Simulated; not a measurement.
# RuAl/GaN/RuAl: point defects in the barrier, part 3 of 7

Wanted: T(E) and conductance of RuAl/GaN/RuAl with and without defects. Both electrodes are RuAl B2(001) sqrt2 x sqrt2; the barrier is GaN rock salt(001) sqrt2 x sqrt2 (non-polar). In the first transport cell, after relaxation, the nearest pair of electrode and barrier is Ru–N at 2.16 Å, along the normal, at the lower face and Ru–N at 2.16 Å, along the normal, at the upper one. The defect repeats every 4.2 Å in its plane, so the defects form a dense ordered sheet. All share a net of side 4.243 Å, which strains the lower electrode by +0.0 % and the barrier by -0.6 %, against typed lattice constants near PBE's. The first steps treat the bulk electrodes alone.

PBE DFT, plane waves, PAW files (the session's first sound run).

So far. Step 3 (Relaxation, 32 atoms, spin none, start network): The largest force component on a free atom ends at 0.013 eV/Å. The work functions of the outer faces are 3.16 and 3.16 eV.

The structure was built from a prototype and need not be the compound's stable phase.

## (4) T(E) of the junction, 76 atoms, inserted clean, spin none

This step: PBE DFT, plane waves, PAW files; ballistic transmission by layer matching between semi-infinite leads.

System of this step: RuAl/GaN/RuAl. The cell holds 76 atoms: 32 Ru, 28 Al, 8 N and 8 Ga. Its edges and angles: a = 4.243 Å, b = 4.243 Å, c = 66.749 Å, α = 90.0°, β = 90.0°, γ = 90.0°. Regions: left electrode, 30 atoms (16 Ru and 14 Al); barrier, 16 atoms (8 N and 8 Ga); right electrode, 30 atoms (16 Ru and 14 Al). Vacuum lies along c.

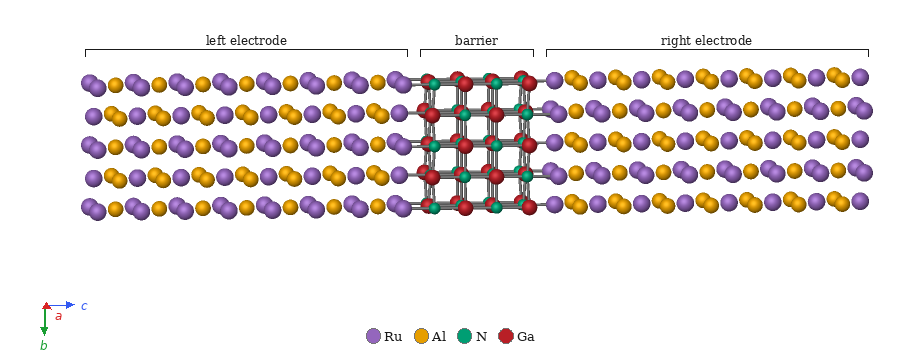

The cell of this step (ruthenium purple, aluminium orange, nitrogen teal, gallium red). 1×2×1 cells are drawn. Some periodic images of atoms are drawn too.

The relaxed core is set between ideal electrode layers (this cell holds 4 atomic planes between the electrodes; where that differs from the relaxed slab, whole periods were copied in or cut out without a new relaxation), which the solver continues as semi-infinite leads. A wide energy window on a coarse mesh (8×8) shows where the Fermi level lies against the barrier's bands; the projected density of states shows how far the metals' states reach in.

input.yaml reads:

```yaml
crystal:
  lattice:
    - [4.243, 0.0, 0.0]
    - [0.0, 4.243, 0.0]
    - [0.0, 0.0, 66.7493240138]
  atoms:
    - { symbol: Ru, position: [0.0, 0.0, 0.1048699759] }
    - { symbol: Ru, position: [0.5, 0.5, 0.1048699759] }
    - { symbol: Al, position: [0.5, 0.0, 0.1274051373] }
    - { symbol: Al, position: [0.0, 0.5, 0.1274051373] }
    - { symbol: Ru, position: [0.0, 0.0, 0.1499402987] }
    - { symbol: Ru, position: [0.5, 0.5, 0.1499402987] }
    - { symbol: Al, position: [0.5, 0.0, 0.1724754602] }
    - { symbol: Al, position: [0.0, 0.5, 0.1724754602] }
    - { symbol: Ru, position: [0.0, 0.0, 0.1950106216] }
    - { symbol: Ru, position: [0.5, 0.5, 0.1950106216] }
    - { symbol: Al, position: [0.5, 0.0, 0.217545783] }
    - { symbol: Al, position: [0.0, 0.5, 0.217545783] }
    - { symbol: Ru, position: [0.0, 0.0, 0.2400809445] }
    - { symbol: Ru, position: [0.5, 0.5, 0.2400809445] }
    - { symbol: Al, position: [0.5, 0.0, 0.2626161059] }
    - { symbol: Al, position: [0.0, 0.5, 0.2626161059] }
    - { symbol: Ru, position: [0.0, 0.0, 0.2851512673] }
    - { symbol: Ru, position: [0.5, 0.5, 0.2851512673] }
    - { symbol: Al, position: [0.5, 0.0, 0.3076864288] }
    - { symbol: Al, position: [0.0, 0.5, 0.3076864288] }
    - { symbol: Ru, position: [0.0, 0.0, 0.3302215902] }
    - { symbol: Ru, position: [0.5, 0.5, 0.3302215902] }
    - { symbol: Al, position: [0.5, 0.0, 0.3527567516] }
    - { symbol: Al, position: [0.0, 0.5, 0.3527567516] }
    - { symbol: Ru, position: [0.0, 0.0, 0.375291913] }
    - { symbol: Ru, position: [0.5, 0.5, 0.375291913] }
    - { symbol: Al, position: [0.5, 0.0, 0.3978270745] }
    - { symbol: Al, position: [0.0, 0.5, 0.3978270745] }
    - { symbol: Ru, position: [0.0, 0.0, 0.4199184931] }
    - { symbol: Ru, position: [0.5, 0.5, 0.4199184931] }
    - { symbol: "N", position: [0.0, 0.0, 0.4522237771] }
    - { symbol: "N", position: [0.5, 0.5, 0.4522237771] }
    - { symbol: Ga, position: [0.5, 0.0, 0.4500384808] }
    - { symbol: Ga, position: [0.0, 0.5, 0.4500384808] }
    - { symbol: "N", position: [0.5, 0.0, 0.4837160816] }
    - { symbol: "N", position: [0.0, 0.5, 0.4837160816] }
    - { symbol: Ga, position: [0.0, 0.0, 0.484039896] }
    - { symbol: Ga, position: [0.5, 0.5, 0.484039896] }
    - { symbol: "N", position: [0.0, 0.0, 0.51628378] }
    - { symbol: "N", position: [0.5, 0.5, 0.51628378] }
    - { symbol: Ga, position: [0.5, 0.0, 0.5159599491] }
    - { symbol: Ga, position: [0.0, 0.5, 0.5159599491] }
    - { symbol: "N", position: [0.5, 0.0, 0.547776104] }
    - { symbol: "N", position: [0.0, 0.5, 0.547776104] }
    - { symbol: Ga, position: [0.0, 0.0, 0.5499613732] }
    - { symbol: Ga, position: [0.5, 0.5, 0.5499613732] }
    - { symbol: Ru, position: [0.5, 0.0, 0.5800814549] }
    - { symbol: Ru, position: [0.0, 0.5, 0.5800814549] }
    - { symbol: Al, position: [0.0, 0.0, 0.6021729255] }
    - { symbol: Al, position: [0.5, 0.5, 0.6021729255] }
    - { symbol: Ru, position: [0.5, 0.0, 0.624708087] }
    - { symbol: Ru, position: [0.0, 0.5, 0.624708087] }
    - { symbol: Al, position: [0.0, 0.0, 0.6472432484] }
    - { symbol: Al, position: [0.5, 0.5, 0.6472432484] }
    - { symbol: Ru, position: [0.5, 0.0, 0.6697784098] }
    - { symbol: Ru, position: [0.0, 0.5, 0.6697784098] }
    - { symbol: Al, position: [0.0, 0.0, 0.6923135712] }
    - { symbol: Al, position: [0.5, 0.5, 0.6923135712] }
    - { symbol: Ru, position: [0.5, 0.0, 0.7148487327] }
    - { symbol: Ru, position: [0.0, 0.5, 0.7148487327] }
    - { symbol: Al, position: [0.0, 0.0, 0.7373838941] }
    - { symbol: Al, position: [0.5, 0.5, 0.7373838941] }
    - { symbol: Ru, position: [0.5, 0.0, 0.7599190555] }
    - { symbol: Ru, position: [0.0, 0.5, 0.7599190555] }
    - { symbol: Al, position: [0.0, 0.0, 0.782454217] }
    - { symbol: Al, position: [0.5, 0.5, 0.782454217] }
    - { symbol: Ru, position: [0.5, 0.0, 0.8049893784] }
    - { symbol: Ru, position: [0.0, 0.5, 0.8049893784] }
    - { symbol: Al, position: [0.0, 0.0, 0.8275245398] }
    - { symbol: Al, position: [0.5, 0.5, 0.8275245398] }
    - { symbol: Ru, position: [0.5, 0.0, 0.8500597013] }
    - { symbol: Ru, position: [0.0, 0.5, 0.8500597013] }
    - { symbol: Al, position: [0.0, 0.0, 0.8725948627] }
    - { symbol: Al, position: [0.5, 0.5, 0.8725948627] }
    - { symbol: Ru, position: [0.5, 0.0, 0.8951300241] }
    - { symbol: Ru, position: [0.0, 0.5, 0.8951300241] }
kpoints:
  mp_grid: { grid: [6, 6, 1] }
scf:
  occupations: { method: fermi_dirac, width: 0.1 }
  max_iter: 150
hamiltonian:
  xc: pbe
output:
  transmission:
    kmesh: [8, 8]
    e_range: [-2.1, 2.1]
    de: 0.07
    leads: [[12, 16], [60, 64]]
  dos: { projected: true, e_range: [-6, 5], de: 0.05 }
  write_potential: true
  write_density: true
  volumetric_format: npy
```

Command:

```
$ dft run input.yaml --threads 8 --pin off --max-ram 40960MiB --backend cuda --events-out ev --progress --plain --runs-dir out
```

Log:

```text
Warning: the atoms were moved onto the symmetric positions of the space group found under crystal.symmetry.tolerance 1.0e-5 (fractional; no operation is sought that the atoms, as they stand in a round, miss by more than twice it, and no atom is moved by as much as it), and the run uses the moved positions. Before a round's move an operation carried an atom to 8.20e-6 Å from where it should land, the largest such dist [...]
[...]
SCF 1 converged in 9 iterations: F = -236528.010516 eV  dr2 = 7.65e-8
[...]
SCF converged after 9 iterations
[...]
--- Transmission ---
  basis      : 161 plane waves across, 65 finite elements along
  points     : 15, standing for a mesh of 8 x 8
  on the GPU : 15 of these points
  energies   : 61 from -2.100000 to 2.100000 eV about the Fermi level, 0.070000 eV apart; the leads are filled to 0.000000 eV, and channels, transmission and decay are at 0.000000 eV
  crystal 0  : Al2Ru2, at the sites [12, 16], period 3.0084 Å, over 21.06 Å; its Hamiltonian steps by up to 17.6 meV
    offset         : up to 0.0000 Å between an atom of the period and one for which it stands
    channels       : 2.921875e0 a spin
    conductance    : none, the energies end too early or step too widely for 300 K: set another output.transmission.e_range or a lower de, or, where they end at an eighth of basis.ecutwfc, a higher one
[...]
channels       : 2.921875e0 a spin
[...]
junction   : crystal 0 to crystal 1, 17.48 to 49.17 Å
    transmission   : 7.522843e-2 a spin
[...]
```

Wall time 21 s (1 × NVIDIA GB200 with 8 threads of Arm Neoverse V2, shared host); peak memory 4.8 GiB; 2 min of CPU time.

This step gave:

- free energy: -236528.0105 eV
- Fermi energy: 12.01 eV
- level to which the leads are filled: 0 eV from the Fermi level
- transmission at the Fermi level (a spin, zone mean): 0.07523
- channels of the lower lead: 2.922
- channels of the upper lead: 2.922
- potential step in the lower lead: 17.6 meV
- potential step in the upper lead: 6.9 meV

One spin. Transmission, zone mean against energy, zero at the Fermi level:

```csv
energy (eV),"transmission, zone mean"
-2.030,0.233
-1.820,0.376
-1.610,0.320
-1.400,0.182
-1.190,0.191
-0.980,0.366
-0.910,0.526
-0.770,0.478
-0.630,0.27
-0.560,0.33
-0.420,0.0889
-0.210,0.129
0.000,0.0752
0.210,0.0123
0.420,0.0174
0.630,0.126
0.770,0.0248
0.980,0.109
1.190,0.0728
1.400,0.0713
1.610,0.00635
1.820,0.0132
2.030,0.0193
```

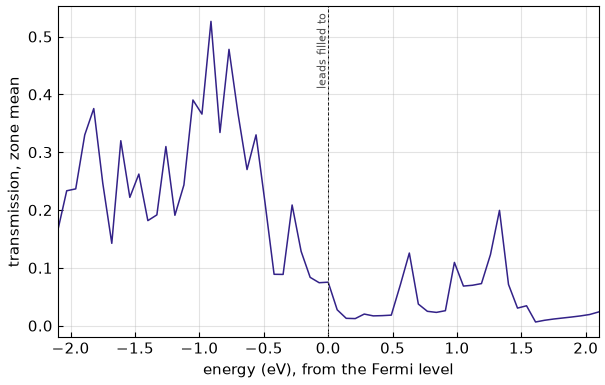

Transmission, zone mean, plotted against energy.

One spin. The open channels, zone mean, lower lead = upper lead by energy, zero at the Fermi level:

```csv
energy (eV),"open channels, zone mean, lower lead = upper lead"
-2.030,1.33
-1.820,2.95
-1.610,3.05
-1.400,2.11
-1.190,2.58
-0.980,3.92
-0.770,4.67
-0.630,4.67
-0.420,3.67
-0.210,3.42
0.000,2.92
0.210,2.16
0.420,1.48
0.630,1.17
0.770,1.11
0.980,1.11
1.190,0.797
1.400,0.734
1.610,0.688
1.820,0.812
2.030,1.19
```

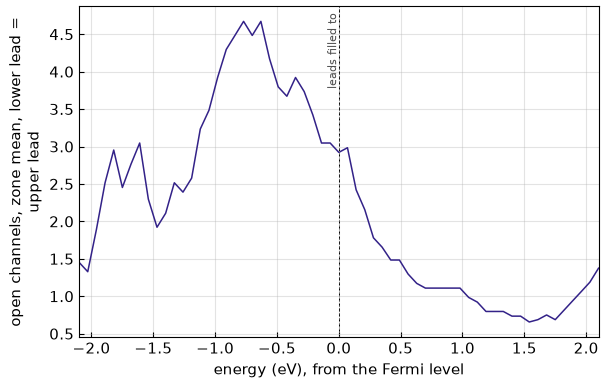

Open channels, zone mean, lower lead = upper lead, plotted against energy.

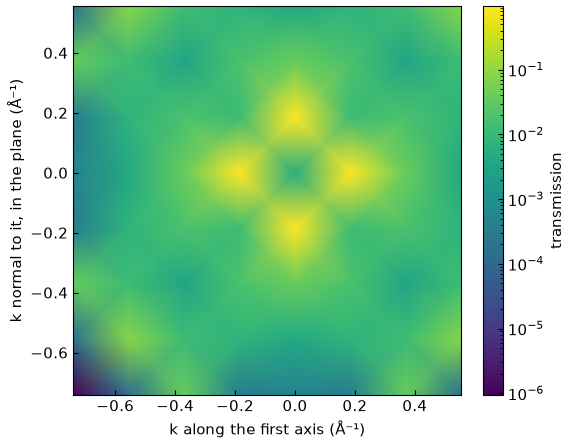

Transmission over k1 and k2. At 0.0000 eV from the Fermi level; zeros and values more than six decades under the largest are shown at that floor.

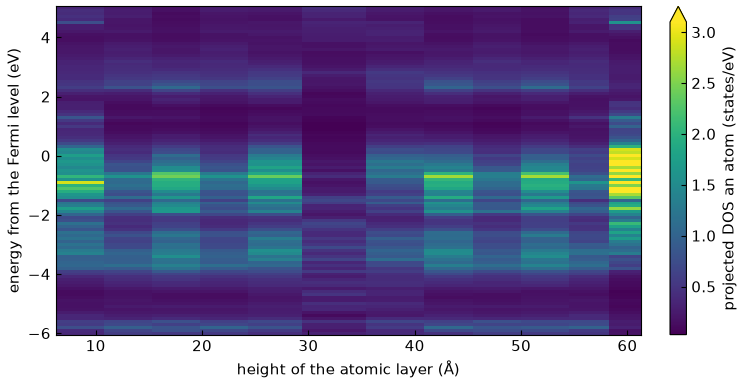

Projected DOS an atom over height of the atomic layer and energy from the Fermi level. Layers: Ru2 Al2 Ru2 Al2 Ru2 Al2 Ru2 Al2 Ru2 Al2 Ru2 Al2 Ru2 Al2 Ru2 Ga2N2 Ga2N2 Ga2N2 Ga2N2 Ru2 Al2 Ru2 Al2 Ru2 Al2 Ru2 Al2 Ru2 Al2 Ru2 Al2 Ru2 Al2 Ru2; projections on atoms miss part of the total, and the computed bands can run out at the top of the range; a column is the mean of 3 neighbouring layers, the last of those left over.

At the Fermi level the transmission is 0.075, as a zone mean for one spin on this coarse mesh. At the Fermi level the layers of this cell's barrier hold from 0.079 to 0.28 states an eV and atom: none is empty there, through tails of the electrodes' states or through bands of its own. In the worse lead the potential repeats within 18 meV, which the program lets pass.

## (5) Conductance on a fine mesh, 76 atoms, inserted clean, spin none

The conductance needs T(E) within ten thermal energies of the Fermi level, on steps under 1.5 kT, and a finer mesh (14×14), since the current can rest on few wavevectors.

input.yaml: that of step 4 with these lines changed.

```diff
@@ -91,9 +91,5 @@
   transmission:
-    kmesh: [8, 8]
-    e_range: [-2.1, 2.1]
-    de: 0.07
+    kmesh: [14, 14]
+    e_range: [-0.26, 0.27]
+    de: 0.0375
     leads: [[12, 16], [60, 64]]
-  dos: { projected: true, e_range: [-6, 5], de: 0.05 }
-  write_potential: true
-  write_density: true
-  volumetric_format: npy
```

Log:

```text
[...]
SCF 1 converged in 9 iterations: F = -236528.010516 eV  dr2 = 7.65e-8
[...]
SCF converged after 9 iterations
[...]
--- Transmission ---
  basis      : 161 plane waves across, 62 finite elements along
  points     : 36, standing for a mesh of 14 x 14
  on the GPU : 36 of these points
  filling    : by the input's occupations and mesh, since the crystals that have channels conduct as metals do. If one of these is a semiconductor, that mesh has misplaced its level
[...]
filled         : 13.5 meV over the level at which it is neutral
    channels       : 2.892857e0 a spin
    conductance    : 1.2453e15 S/m² at 300 K; may be off by some 0.0 % by where its bands' edges are placed, 6.1 % from the k-mesh, 1.6 % from the distance to neutral
[...]
filled         : 13.5 meV over the level at which it is neutral
    channels       : 2.892857e0 a spin
[...]
junction   : crystal 0 to crystal 1, 17.48 to 49.17 Å
    transmission   : 4.489463e-2 a spin
    conductance    : 2.3490e13 S/m² at 300 K (4.0495e13 on every other point, 2.5060e13 on every other energy)
    error estimate : 6.7 % from the energy spacing and 2.6 % from band edges of the leads and from resonances (wavevectors taken as independent; lower de), 76.8 % from the k-mesh, 175.9 % from the steps of its leads' Hamiltonians or their offsets (lay more layers), 3.7 % from the distance to neutral
    resistance     : 4.1768e-2 Ω µm² beyond half of each lead's own
```

Wall time 36 s (1 × NVIDIA GB200 with 8 threads); peak memory 2.1 GiB; 3.7 min of CPU time.

Numbers from this step:

- transmission at the Fermi level (a spin, zone mean): 0.04489
- channels of the lower lead: 2.893
- channels of the upper lead: 2.893
- ballistic conductance of the lower lead: 1.25e15 S/m²
- ballistic conductance of the upper lead: 1.25e15 S/m²
- junction conductance: 2.35e13 S/m²
- error estimates by source, in the log's order: 6.7, 2.6, 76.8, 175.9, 3.7 %
- resistance-area product beyond the leads: 0.04177 Ω um²

One spin. Table of transmission, zone mean by energy, zero at the Fermi level:

```csv
energy (eV),"transmission, zone mean"
-0.260,0.113
-0.223,0.0974
-0.185,0.0667
-0.147,0.0566
-0.110,0.0612
-0.072,0.0476
-0.035,0.0439
0.003,0.0449
0.040,0.0790
0.077,0.073
0.115,0.0990
0.152,0.0593
0.190,0.0538
0.228,0.0389
0.265,0.0366
```

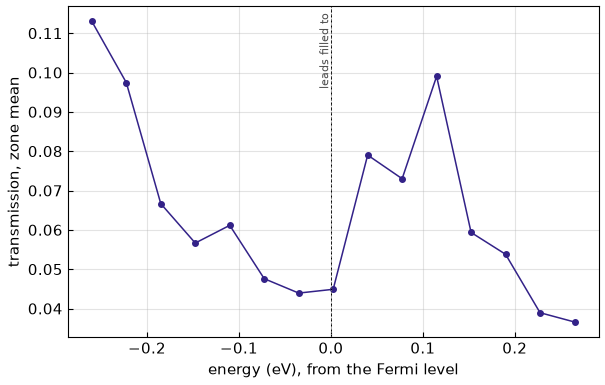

Transmission, zone mean against energy.

One spin. Table of open channels, zone mean, lower lead = upper lead by energy, zero at the Fermi level:

```csv
energy (eV),"open channels, zone mean, lower lead = upper lead"
-0.260,3.55
-0.223,3.46
-0.185,3.42
-0.147,3.38
-0.110,3.22
-0.072,3.12
-0.035,3.06
0.003,2.89
0.040,2.73
0.077,2.63
0.115,2.50
0.152,2.36
0.190,2.15
0.228,2.01
0.265,1.87
```

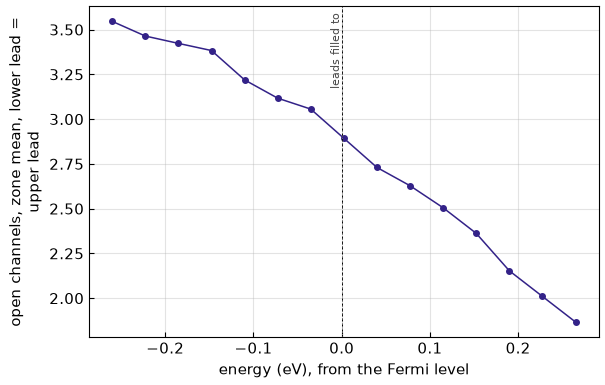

Open channels, zone mean, lower lead = upper lead, plotted against energy.

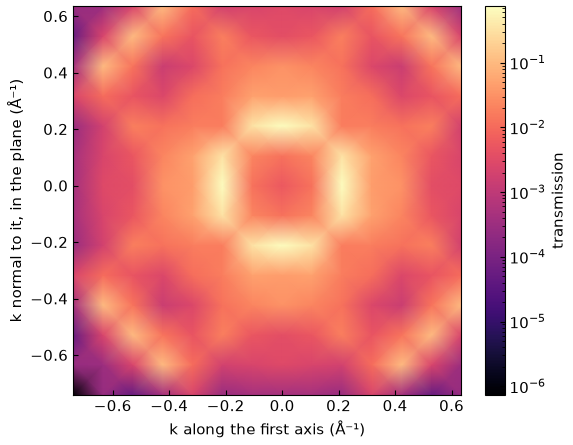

Transmission over k1 and k2. At 0.0025 eV from the Fermi level; zeros and values more than six decades under the largest are shown at that floor.

G = 2.3e13 S/m² (1/G = 0.0426 Ω µm²). The largest error estimate is 176 %, from the leads' potential steps. In the worse lead the potential repeats within 18 meV, which the program lets pass, though it still puts 176 % of error on the junction's conductance through them. By hand, Landauer's formula with T at one energy: G = (e²/h) ΣT / A = 3.874e-5 S × 0.0898 / 18.00 Å² = 1.9e13 S/m², with T summed over both spins. The printed value averages T over the Fermi window and is 1.2 times this.

(Continued in part 4 of 7.)

[Logs are printed without paths, hosts, clocks, repeated set-up lines and the standing remarks that a program may print on its own settings, such as how far it seeks lower states.]

[Hosts, paths, dates, database ids (printed as entryN), source tags and the programs' standing remarks are cut or masked in the printed files.]
